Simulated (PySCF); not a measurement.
Geometry relaxation, with input and output: CH$_{6}$FGeN

System: CH$_{6}$FGeN, SMILES C[NH][GeH2][F].
Method: PBE0-D3(BJ)/def2-SVPD geometry optimisation, gas phase (PySCF 2.14.0).

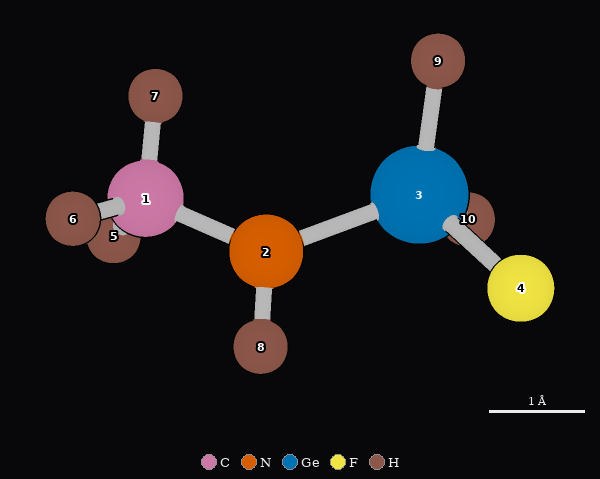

*The input geometry (ball-and-stick view, seen at a tilt; atoms are numbered from 1 in the order of the input). Sticks mark near contacts.*

Bond lengths as drawn: C–H 1.09 Å, C–N 1.45 Å, F–Ge 1.74 Å, Ge–H 1.50 to 1.51 Å, Ge–N 1.80 Å and H–N 1.01 Å.

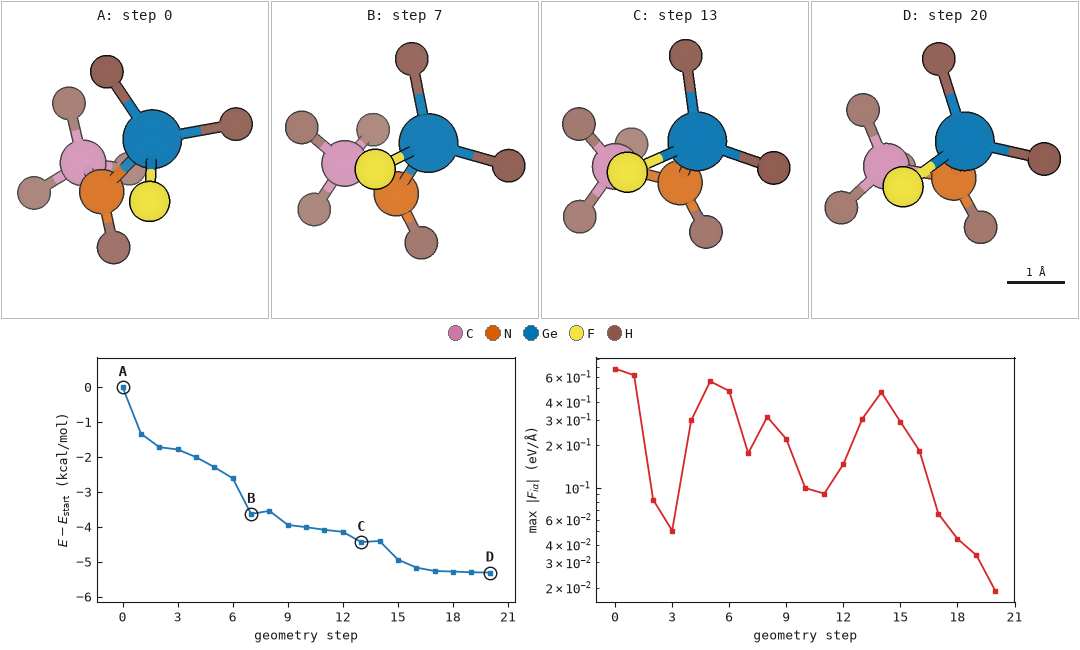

*Frames of the relaxation (ball-and-stick view, seen at an oblique angle) above the curves, on which the letters mark them (steps are counted from 0).*

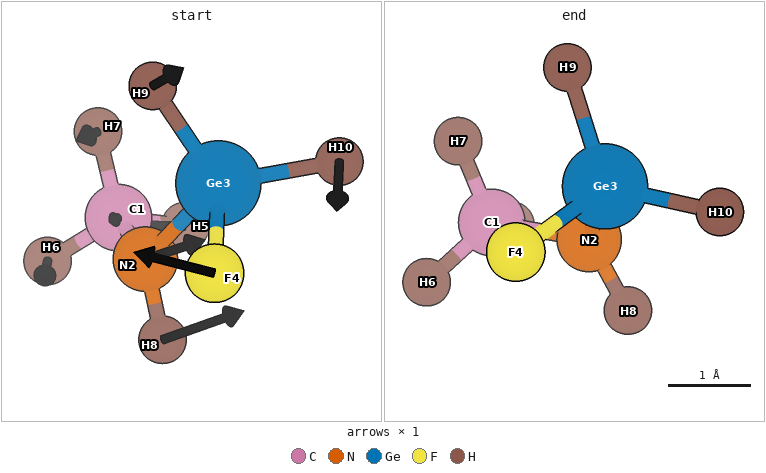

*Before (left) and after (right) the relaxation, at one scale (ball-and-stick view, seen at an oblique angle). The black arrows give the displacements, at true length.*

The energy falls by 5.31 kcal/mol in 20 geometry steps. The largest force component goes from 0.69 to 0.019 eV/Å. The largest move after the best rigid fit is that of H8, 1.22 Å. Largest moves by element: H 1.22 Å, F 1.05 Å, N 0.88 Å, C 0.19 Å, Ge 0.06 Å. Distances before and after: Ge3–F4 1.738 → 1.773 Å, Ge3–H9 1.500 → 1.531 Å, Ge3–H10 1.513 → 1.530 Å, C1–N2 1.454 → 1.448 Å. Among the angles that change: N2–Ge3–H10 121.3° → 109.4°, N2–Ge3–F4 101.4° → 111.3°, N2–C1–H6 109.5° → 113.6°. (Atoms are counted from 1 in the order of the input.)

The input and output of the run follow.

### The input
```
{"job": {"xc": "PBE0", "basis": "def2-SVPD", "d3": "d3bj", "grid": 2, "kind": "geom"}, "charge": 0, "multiplicity": 1}
C     -1.233267     0.805372    -0.189523
N     -0.467442    -0.408108     0.046734
Ge     1.324405    -0.465352     0.220087
F      1.579669    -2.143087     0.595736
H     -1.268583     1.094797    -1.244850
H     -2.255617     0.666678     0.165654
H     -0.779992     1.619726     0.373666
H     -0.873101    -1.200623    -0.434986
H      1.737244     0.304123     1.439477
H      2.236684    -0.273525    -0.971994
```

The first line tells a small driver script what to run in PySCF; the rest is the geometry in Å.

Launch command:
```bash
OMP_NUM_THREADS=1 python <driver script> task.json out
```

### Output
```
step   0  E = -2272.48325175  max force = 0.013360
step   1  E = -2272.48536949  max force = 0.012011
step   2  E = -2272.48598961  max force = 0.001611
step   3  E = -2272.48609433  max force = 0.000977
step   4  E = -2272.48644203  max force = 0.005790
step   5  E = -2272.48690020  max force = 0.010875
step   6  E = -2272.48740884  max force = 0.009311
step   7  E = -2272.48903514  max force = 0.003407
step   8  E = -2272.48889409  max force = 0.006126
step   9  E = -2272.48953491  max force = 0.004289
step  10  E = -2272.48963743  max force = 0.001941
step  11  E = -2272.48975866  max force = 0.001776
step  12  E = -2272.48985071  max force = 0.002851
step  13  E = -2272.49031904  max force = 0.005949
step  14  E = -2272.49026719  max force = 0.009121
step  15  E = -2272.49111583  max force = 0.005664
step  16  E = -2272.49148075  max force = 0.003552
step  17  E = -2272.49163703  max force = 0.001279
step  18  E = -2272.49166168  max force = 0.000855
step  19  E = -2272.49169576  max force = 0.000656
step  20  E = -2272.49170830  max force = 0.000368
optimisation converged
```

### Trajectory as extended XYZ (Å, eV, eV/Å), 11 of the 21 frames kept, from step=0 to step=20
```
10
Properties=species:S:1:pos:R:3:forces:R:3 step=0 energy=-61837.41899
C    -1.2333    0.8054   -0.1895    0.4460  -0.5310   0.1176
N    -0.4674   -0.4081    0.0467   -0.5950   0.1863  -0.3129
Ge    1.3244   -0.4653    0.2201   -0.1154  -0.1632   0.0696
F     1.5797   -2.1431    0.5957    0.1105  -0.6870   0.1369
H    -1.2686    1.0948   -1.2449   -0.0391   0.1794  -0.2757
H    -2.2556    0.6667    0.1656   -0.2859   0.0805   0.1157
H    -0.7800    1.6197    0.3737    0.0076   0.3778   0.1745
H    -0.8731   -1.2006   -0.4350    0.1241  -0.1646   0.0103
H     1.7372    0.3041    1.4395    0.1671   0.5214   0.4517
H     2.2367   -0.2735   -0.9720    0.1802   0.2005  -0.4876
10
Properties=species:S:1:pos:R:3:forces:R:3 step=2 energy=-61837.49349
C    -1.2294    0.8044   -0.1598   -0.0283   0.0145   0.0216
N    -0.5356   -0.4548   -0.0127    0.0311  -0.0337  -0.0211
Ge    1.2580   -0.5519    0.2403    0.0222  -0.0819  -0.0026
F     1.5272   -2.2383    0.6702   -0.0019   0.0828   0.0013
H    -1.2377    1.2013   -1.1916    0.0086   0.0005   0.0061
H    -2.2748    0.7171    0.1751    0.0058  -0.0054  -0.0054
H    -0.7573    1.5675    0.4773   -0.0049   0.0032   0.0125
H    -0.9355   -1.2204   -0.5415   -0.0233   0.0225  -0.0122
H     1.6522    0.3382    1.4256   -0.0147   0.0225   0.0097
H     2.1536   -0.3435   -0.9967    0.0053  -0.0250  -0.0099
10
Properties=species:S:1:pos:R:3:forces:R:3 step=4 energy=-61837.50580
C    -1.2337    0.7972   -0.1339    0.0416  -0.0285   0.0975
N    -0.5226   -0.4618   -0.0741   -0.0049   0.0167  -0.0851
Ge    1.2660   -0.5568    0.2066   -0.0966   0.2675  -0.0059
F     1.5348   -2.1775    0.8019    0.0582  -0.2977   0.1081
H    -1.2122    1.2866   -1.1238   -0.0077   0.0036  -0.0201
H    -2.2866    0.6620    0.1550   -0.0220  -0.0066  -0.0102
H    -0.7978    1.5035    0.5897   -0.0050  -0.0043  -0.0153
H    -0.9311   -1.1996   -0.6342    0.0114   0.0207  -0.0179
H     1.6117    0.4411    1.3183    0.0267   0.0437  -0.0112
H     2.1919   -0.4750   -1.0193   -0.0016  -0.0151  -0.0399
10
Properties=species:S:1:pos:R:3:forces:R:3 step=6 energy=-61837.53211
C    -1.2530    0.7568   -0.0545    0.0737  -0.1181   0.1616
N    -0.4663   -0.4405   -0.2779   -0.0391   0.0784  -0.1935
Ge    1.2894   -0.5586    0.1361   -0.1827   0.4788  -0.1729
F     1.4987   -1.9141    1.2133    0.0694  -0.4349   0.3710
H    -1.1548    1.5189   -0.8465   -0.0128   0.0032  -0.0458
H    -2.3168    0.4981    0.0387   -0.0396   0.0094   0.0032
H    -0.9586    1.2256    0.8970   -0.0077   0.0207  -0.0504
H    -0.8696   -1.0808   -0.9482    0.0893  -0.0203  -0.0031
H     1.5918    0.7198    0.9266    0.1155  -0.0209   0.0148
H     2.2597   -0.9056   -0.9984   -0.0660   0.0038  -0.0850
10
Properties=species:S:1:pos:R:3:forces:R:3 step=8 energy=-61837.57252
C    -1.3076    0.6661    0.0043   -0.0311   0.0390  -0.0968
N    -0.3268   -0.2484   -0.5380   -0.1818   0.0754   0.0886
Ge    1.3178   -0.5172    0.1253    0.1651  -0.2925   0.2814
F     1.2863   -1.4230    1.6658   -0.1284   0.2287  -0.3150
H    -1.2100    1.6900   -0.3985   -0.0122   0.0010   0.0101
H    -2.3262    0.3165   -0.2193    0.0185  -0.0049   0.0240
H    -1.2293    0.7264    1.0978    0.0217   0.0019   0.0477
H    -0.6113   -0.7501   -1.3646    0.0289  -0.1054  -0.0025
H     1.9631    0.8075    0.5431    0.0415  -0.0139   0.0174
H     2.0646   -1.4480   -0.8296    0.0778   0.0707  -0.0549
10
Properties=species:S:1:pos:R:3:forces:R:3 step=10 energy=-61837.59275
C    -1.2998    0.6895   -0.0133   -0.0249  -0.0166   0.0096
N    -0.3516   -0.2885   -0.4961    0.0575   0.0522  -0.0440
Ge    1.3174   -0.5235    0.1318   -0.0207  -0.0998   0.0852
F     1.2731   -1.5461    1.5805   -0.0012   0.0580  -0.0693
H    -1.2301    1.6599   -0.5362   -0.0060  -0.0101  -0.0050
H    -2.3296    0.3211   -0.1274    0.0015  -0.0072   0.0210
H    -1.1508    0.8768    1.0599    0.0059   0.0105  -0.0035
H    -0.6510   -0.8465   -1.2820   -0.0140   0.0005   0.0066
H     1.9020    0.7918    0.6560   -0.0011   0.0010  -0.0038
H     2.1409   -1.3149   -0.8870    0.0030   0.0114   0.0032
10
Properties=species:S:1:pos:R:3:forces:R:3 step=12 energy=-61837.59855
C    -1.3038    0.6763   -0.0174   -0.0011  -0.0099   0.0419
N    -0.3187   -0.2425   -0.5406    0.0471   0.0334  -0.0655
Ge    1.3233   -0.5200    0.1385   -0.0425   0.1231  -0.0874
F     1.1841   -1.5072    1.5924    0.0220  -0.1338   0.1466
H    -1.3190    1.6430   -0.5500   -0.0111   0.0009  -0.0184
H    -2.3134    0.2437   -0.0723   -0.0114  -0.0056   0.0073
H    -1.1138    0.8853    1.0455    0.0188   0.0090  -0.0162
H    -0.6162   -0.8106   -1.3200   -0.0073   0.0055  -0.0033
H     1.9410    0.7785    0.6677   -0.0145   0.0106  -0.0034
H     2.1572   -1.3269   -0.8575   -0.0001  -0.0330  -0.0015
10
Properties=species:S:1:pos:R:3:forces:R:3 step=14 energy=-61837.60989
C    -1.2764    0.6425   -0.0584   -0.0325   0.1654   0.2174
N    -0.1411    0.0508   -0.7403   -0.3774  -0.0937  -0.0532
Ge    1.2912   -0.5134    0.1970    0.4108   0.4690  -0.1158
F     0.7839   -1.6475    1.4341   -0.0639  -0.3922   0.2788
H    -1.8644    1.2684   -0.7468   -0.0080  -0.0312  -0.0100
H    -1.9469   -0.0992    0.4082   -0.0308  -0.0112  -0.0609
H    -0.9335    1.2956    0.7562    0.0642   0.0696  -0.0252
H    -0.4638   -0.6198   -1.4254    0.1295  -0.0583  -0.2476
H     1.8865    0.6509    0.9944   -0.0513   0.0292   0.0329
H     2.2851   -1.2086   -0.7327   -0.0406  -0.1466  -0.0164
10
Properties=species:S:1:pos:R:3:forces:R:3 step=16 energy=-61837.64291
C    -1.2874    0.6756   -0.0535    0.0667  -0.0522  -0.0056
N    -0.2124   -0.0670   -0.6842    0.0203  -0.0073   0.0556
Ge    1.3006   -0.5227    0.1942   -0.0248   0.1826  -0.0972
F     0.9565   -1.7472    1.4196    0.0101  -0.1176   0.1033
H    -1.7807    1.3438   -0.7758   -0.0226  -0.0039  -0.0095
H    -2.0545    0.0286    0.4040   -0.0119  -0.0048  -0.0026
H    -0.8838    1.3088    0.7499    0.0235   0.0083  -0.0285
H    -0.5256   -0.7214   -1.3913    0.0049   0.0540  -0.0150
H     1.8063    0.6825    0.9934   -0.0337  -0.0062   0.0113
H     2.3018   -1.1613   -0.7701   -0.0325  -0.0530  -0.0118
10
Properties=species:S:1:pos:R:3:forces:R:3 step=18 energy=-61837.64783
C    -1.2830    0.6757   -0.0563    0.0036   0.0070  -0.0217
N    -0.1961   -0.0405   -0.6929   -0.0128  -0.0364   0.0440
Ge    1.2955   -0.5218    0.2053   -0.0008  -0.0395   0.0085
F     0.9486   -1.7853    1.4027    0.0004   0.0401  -0.0210
H    -1.8291    1.2886   -0.7899   -0.0009  -0.0053   0.0000
H    -2.0087    0.0174    0.4512    0.0047   0.0026   0.0088
H    -0.8788    1.3635    0.7005   -0.0043   0.0032  -0.0001
H    -0.4990   -0.6803   -1.4172    0.0090   0.0251  -0.0225
H     1.7775    0.6643    1.0445    0.0017  -0.0022   0.0010
H     2.2936   -1.1621   -0.7616   -0.0006   0.0056   0.0029
10
Properties=species:S:1:pos:R:3:forces:R:3 step=20 energy=-61837.64910
C    -1.2836    0.6771   -0.0637   -0.0124   0.0009   0.0128
N    -0.1905   -0.0413   -0.6843   -0.0189  -0.0044  -0.0068
Ge    1.2943   -0.5308    0.2168   -0.0023   0.0011   0.0150
F     0.9348   -1.7815    1.4212   -0.0049  -0.0022  -0.0068
H    -1.8302    1.2765   -0.8078    0.0073  -0.0047  -0.0023
H    -2.0085    0.0221    0.4499    0.0020  -0.0002  -0.0034
H    -0.8893    1.3774    0.6868    0.0091   0.0040  -0.0031
H    -0.4763   -0.6516   -1.4396    0.0049   0.0019  -0.0064
H     1.7839    0.6505    1.0580    0.0087   0.0053  -0.0036
H     2.2860   -1.1787   -0.7511    0.0066  -0.0017   0.0047
```

### Results in brief

- outcome: converged
- total energy: −2272.491708 hartree
- dipole moment: 2.38 D
- point group: C1
- hardware: 1 CPU thread, shared host
- wall time: 5.8 min
- peak memory: 0.65 GiB

Hardware: one thread of Arm Neoverse N1. The machine was shared with other jobs.
